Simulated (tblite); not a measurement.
# IPEA1-xTB run of ZnNH3S (SMILES [NH2][Zn][SH])

What is the electronic atomisation energy of ZnNH3S at IPEA1-xTB? 

The calculation is run with tblite 0.8.0.

18 further runs of the same task are left out: 18 set aside as unsound or not needed.

### Step 1. Starting point

ZnNH3S: 6 atoms, total charge 0, spin state singlet. As SMILES, `[NH2][Zn][SH]`. The shape comes from GFN2-xTB, which is rough for such elements, and wasn't checked as a minimum.

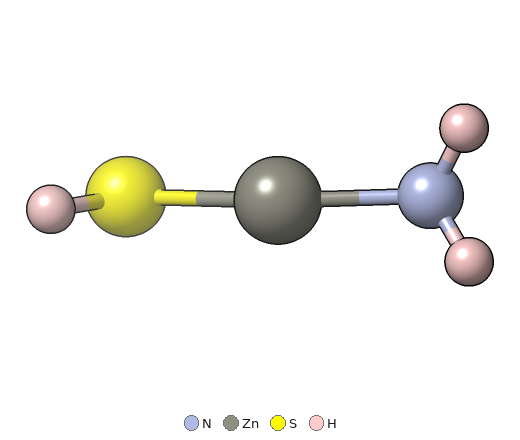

The structure, seen from a chosen angle (nitrogen light blue, zinc grey, sulfur yellow, hydrogen pink).

### Step 2. Energy and gradient at IPEA1-xTB

start.xyz

```xyz
6
start geometry
N     -1.138810     0.325920    -0.997290
Zn     0.259680    -0.130980     0.115810
S      1.256750     0.092440     2.108470
H     -0.909120     0.877560    -1.813930
H     -1.732020    -0.423270    -1.328790
H      2.263520    -0.741670     1.915740
```

xtb_job.py

```python
"""IPEA1-xTB energy and gradient"""
import json
import numpy as np
from tblite.interface import Calculator
from tblite.interface import symbols_to_numbers

symbols = list(map(str, np.loadtxt("start.xyz", skiprows=2, usecols=0, dtype=str, ndmin=1)))
numbers = np.array(symbols_to_numbers(symbols))
positions = np.loadtxt("start.xyz", skiprows=2, usecols=(1, 2, 3), ndmin=2) / 0.529177210903

xtb = Calculator("IPEA1-xTB", numbers, positions, charge=0, uhf=0)
xtb.set("accuracy", 0.1)
xtb.add("spin-polarization", 1.0)
sp = xtb.singlepoint()

print(f"Total energy: {sp.get('energy'):.8f} Eh")
eps = np.atleast_2d(sp.get("orbital-energies")) * 27.211386
occ = np.atleast_2d(sp.get("orbital-occupations"))
filled = occ.sum(axis=0) if eps.shape[0] == 1 else occ[0]
homo = np.nonzero(filled > 0.5)[0].max()
print(f"HOMO {eps[0, homo]:.4f} eV")
if homo + 1 < eps.shape[1]:
    print(f"LUMO {eps[0, homo + 1]:.4f} eV, gap {eps[0, homo + 1] - eps[0, homo]:.4f} eV")
mu = sp.get("dipole") * 2.541746
print(f"dipole: {np.linalg.norm(mu):.4f} D, components " + " ".join(f"{c:.4f}" for c in mu))
q = sp.get("charges")
g = sp.get("gradient")
print("atom     charge      dE/dx        dE/dy        dE/dz   (Eh/bohr)")
for i, s in enumerate(symbols):
    print(f"{s:<2}{i + 1:<3} {q[i]:9.4f} {g[i, 0]:12.7f} {g[i, 1]:12.7f} {g[i, 2]:12.7f}")
print(f"gradient norm {np.linalg.norm(g):.6f} Eh/bohr")
out = {k: np.asarray(sp.get(k)).tolist() for k in ("energy", "gradient", "charges", "dipole", "orbital-energies", "orbital-occupations")}
out.update(symbols=symbols, positions=(positions * 0.529177210903).tolist())
json.dump(out, open("results.json", "w"))
```

Run with:

```sh
python xtb_job.py
```

What it wrote:

```text
------------------------------------------------------------
  cycle        total energy    energy error   density error
------------------------------------------------------------
      1     -9.359145766412  -9.4447913E+00   5.0994730E-01
      2     -9.508301055824  -1.4915529E-01   3.1897595E-01
      3     -9.750665258848  -2.4236420E-01   2.4023591E-01
      4     -9.934404215873  -1.8373896E-01   3.1738972E-02
      5     -9.935617762394  -1.2135465E-03   1.2010158E-02
      6     -9.935679752315  -6.1989921E-05   5.4068819E-03
      7     -9.935721117677  -4.1365362E-05   2.5018460E-03
      8     -9.935735050503  -1.3932826E-05   3.8141276E-04
      9     -9.935735754440  -7.0393700E-07   7.8970170E-05
     10     -9.935735781771  -2.7331151E-08   1.2895443E-05
     11     -9.935735782753  -9.8125774E-10   4.9199346E-06
     12     -9.935735782702   5.0437876E-11   3.0696082E-06
     13     -9.935735782755  -5.2869709E-11   1.6998952E-08
------------------------------------------------------------

 total:                                   0.008 sec
Total energy: -9.93573578 Eh
HOMO -11.0844 eV
LUMO -7.6565 eV, gap 3.4279 eV
dipole: 4.0067 D, components 0.7285 -2.0023 -3.3932
atom     charge      dE/dx        dE/dy        dE/dz   (Eh/bohr)
N 1     -0.4191   -0.0071946    0.0035495   -0.0014621
Zn2      0.2861   -0.0045613   -0.0025749   -0.0128031
S 3     -0.3007   -0.0012380    0.0076954    0.0133368
H 4      0.1518    0.0011775   -0.0048544    0.0031728
H 5      0.1517    0.0059108    0.0021142    0.0004447
H 6      0.1303    0.0059057   -0.0059298   -0.0026891
gradient norm 0.025463 Eh/bohr
```

Wall time 0.25 s (1 thread of Intel Xeon at 2.70GHz, shared host).

### Step 3. The H atom: a single-point energy at IPEA1-xTB

job.py

```python
import json
import numpy as np
from tblite.interface import Calculator
from tblite.interface import symbols_to_numbers

geometry = """
H      0.000000     0.000000     0.000000
"""
lines = [l.split() for l in geometry.strip().splitlines()]
symbols = [l[0] for l in lines]
numbers = np.array(symbols_to_numbers(symbols))
positions = np.array([l[1:4] for l in lines], float) / 0.5291772

xtb = Calculator("IPEA1-xTB", numbers, positions, charge=0, uhf=1)
xtb.set("verbosity", 0)
xtb.set("accuracy", 0.1)
xtb.add("spin-polarization", 1.0)
res = xtb.singlepoint()

print(f"Energy: {res.get('energy') * 2625.4996:.8f} kJ/mol")
eps = np.atleast_2d(res.get("orbital-energies")) * 27.211386
occ = np.atleast_2d(res.get("orbital-occupations"))
filled = occ.sum(axis=0) if eps.shape[0] == 1 else occ[0]
homo = np.nonzero(filled > 0.5)[0].max()
print("  MO   occupation   energy/eV")
for i in range(max(0, homo - 4), min(eps.shape[1], homo + 5)):
    print(f"{i + 1:4d} {filled[i]:10.4f} {eps[0, i]:12.4f}")
mu = res.get("dipole") * 2.541746
print(f"Dipole moment: {np.linalg.norm(mu):.4f} D, components " + " ".join(f"{c:.4f}" for c in mu))
q = res.get("charges")
print("Charges:", " ".join(f"{s}{i + 1}={c:+.4f}" for i, (s, c) in enumerate(zip(symbols, q))))
out = {k: np.asarray(res.get(k)).tolist() for k in ("energy", "gradient", "charges", "dipole", "orbital-energies", "orbital-occupations")}
out.update(symbols=symbols, positions=(positions * 0.529177210903).tolist())
json.dump(out, open("results.json", "w"))
```

Run the same way, it converges to -0.42249 Eh (log not shown).

### Step 4. The N atom: a single-point energy at IPEA1-xTB

molecule.xyz

```xyz
1

N      0.000000     0.000000     0.000000
```

script.py

```python
"""IPEA1-xTB single point"""
import json
import numpy as np
from tblite.interface import Calculator
from tblite.interface import symbols_to_numbers

symbols = list(map(str, np.loadtxt("molecule.xyz", skiprows=2, usecols=0, dtype=str, ndmin=1)))
numbers = np.array(symbols_to_numbers(symbols))
positions = np.loadtxt("molecule.xyz", skiprows=2, usecols=(1, 2, 3), ndmin=2) / 0.529177210903

calculator = Calculator("IPEA1-xTB", numbers, positions, charge=0, uhf=3)
calculator.set("accuracy", 0.1)
calculator.add("spin-polarization", 1.0)
res = calculator.singlepoint()

print(f"total energy: {res.get('energy'):.8f} Eh")
eps = np.atleast_2d(res.get("orbital-energies")) * 27.211386
occ = np.atleast_2d(res.get("orbital-occupations"))
filled = occ.sum(axis=0) if eps.shape[0] == 1 else occ[0]
homo = np.nonzero(filled > 0.5)[0].max()
print("  MO   occupation   energy/eV")
for i in range(max(0, homo - 4), min(eps.shape[1], homo + 5)):
    print(f"{i + 1:4d} {filled[i]:10.4f} {eps[0, i]:12.4f}")
mu = res.get("dipole") * 2.541746
print(f"dipole: {np.linalg.norm(mu):.4f} D, components " + " ".join(f"{c:.4f}" for c in mu))
q = res.get("charges")
print("Charges:", " ".join(f"{s}{i + 1}={c:+.4f}" for i, (s, c) in enumerate(zip(symbols, q))))
out = {k: np.asarray(res.get(k)).tolist() for k in ("energy", "gradient", "charges", "dipole", "orbital-energies", "orbital-occupations")}
out.update(symbols=symbols, positions=(positions * 0.529177210903).tolist())
json.dump(out, open("results.json", "w"))
```

Run the same way, it converges to -3.47198 Eh (log not shown).

### Step 5. The S atom: a single-point energy at IPEA1-xTB

xtb_job.py

```python
"""IPEA1-xTB single point"""
import json
import numpy as np
from tblite.interface import Calculator

symbols = ["S"]
numbers = np.array([16])
positions = np.array([
    [0.000000, 0.000000, 0.000000],
]) / 0.52917721  # angstrom to bohr

calculator = Calculator("IPEA1-xTB", numbers, positions, charge=0, uhf=2)
calculator.set("accuracy", 0.1)
calculator.add("spin-polarization", 1.0)
res = calculator.singlepoint()

print(f"Total energy: {res.get('energy') * 27.211386:.8f} eV")
eps = np.atleast_2d(res.get("orbital-energies")) * 27.211386
occ = np.atleast_2d(res.get("orbital-occupations"))
filled = occ.sum(axis=0) if eps.shape[0] == 1 else occ[0]
homo = np.nonzero(filled > 0.5)[0].max()
print(f"HOMO {eps[0, homo]:.4f} eV")
if homo + 1 < eps.shape[1]:
    print(f"LUMO {eps[0, homo + 1]:.4f} eV, gap {eps[0, homo + 1] - eps[0, homo]:.4f} eV")
mu = res.get("dipole") * 2.541746
print(f"Dipole moment: {np.linalg.norm(mu):.4f} D, components " + " ".join(f"{c:.4f}" for c in mu))
q = res.get("charges")
print("Charges:", " ".join(f"{s}{i + 1}={c:+.4f}" for i, (s, c) in enumerate(zip(symbols, q))))
out = {k: np.asarray(res.get(k)).tolist() for k in ("energy", "gradient", "charges", "dipole", "orbital-energies", "orbital-occupations")}
out.update(symbols=symbols, positions=(positions * 0.529177210903).tolist())
json.dump(out, open("results.json", "w"))
```

Run the same way, it converges to -3.61676 Eh (log not shown).

### Step 6. The Zn atom: a single-point energy at IPEA1-xTB

molecule.xyz

```xyz
1

Zn     0.000000     0.000000     0.000000
```

run.py

```python
import json
import numpy as np
from ase.io import read
from tblite.ase import TBLite
from ase.units import Hartree
from ase.units import Debye

system = read("molecule.xyz")
start = system.get_positions()

system.calc = TBLite(
    method="IPEA1-xTB",
    multiplicity=1,
    accuracy=0.1,
    spin_polarization=1.0,
    verbosity=0,
)
print(f"Potential energy: {system.get_potential_energy() / Hartree:.6f} Eh")
print(f"Dipole: {np.linalg.norm(system.get_dipole_moment()) / Debye:.4f} D")
print("Charges:", np.round(system.get_charges(), 4))
json.dump(dict(energy=system.get_potential_energy(), forces=system.get_forces().tolist(), dipole=system.get_dipole_moment().tolist(), charges=system.get_charges().tolist(),
               symbols=system.get_chemical_symbols(), start=start.tolist(), final=system.positions.tolist()), open("results.json", "w"))
```

Run the same way, it converges to -0.70109 Eh (log not shown).

### Step 7. Outcome

Level: IPEA1-xTB.

| quantity | value |
| --- | --- |
| molecule: total energy | -9.93574 Eh |
| molecule: dipole moment | 4.01 D |
| molecule: HOMO energy | -11.08 eV |
| molecule: LUMO energy | -7.66 eV |
| molecule: HOMO–LUMO gap | 3.43 eV |
| molecule: largest force on an atom | 0.794 eV/Å |
| H atom: total energy | -0.42249 Eh |
| H atom: dipole moment | 0.00 D |
| H atom: HOMO energy (as the program lists it) | -12.47 eV |
| H atom: largest force on an atom | 0.000 eV/Å |
| N atom: total energy | -3.47198 Eh |
| N atom: dipole moment | 0.00 D |
| N atom: HOMO energy (as the program lists it) | -16.50 eV |
| N atom: LUMO energy (as the program lists it) | -8.13 eV |
| N atom: largest force on an atom | 0.000 eV/Å |
| S atom: total energy | -3.61676 Eh |
| S atom: dipole moment | 0.00 D |
| S atom: HOMO energy (as the program lists it) | -12.98 eV |
| S atom: LUMO energy (as the program lists it) | -2.46 eV |
| S atom: largest force on an atom | 0.000 eV/Å |
| Zn atom: total energy | -0.70109 Eh |
| Zn atom: dipole moment | 0.00 D |
| Zn atom: largest force on an atom | 0.000 eV/Å |
| electronic atomisation energy | 23.904 eV |

Taking the molecule apart into free atoms costs 23.90 eV (2306 kJ/mol), before zero-point energy and without spin-orbit coupling. The largest force (molecule) is 0.79 eV/Å: the shape isn't a stationary point for this species at this level. Tight-binding and semi-empirical models aren't fitted to free atoms, so this value can be far from the true one. Mulliken charges (molecule) run from -0.42 on N1 to +0.29 on Zn2.
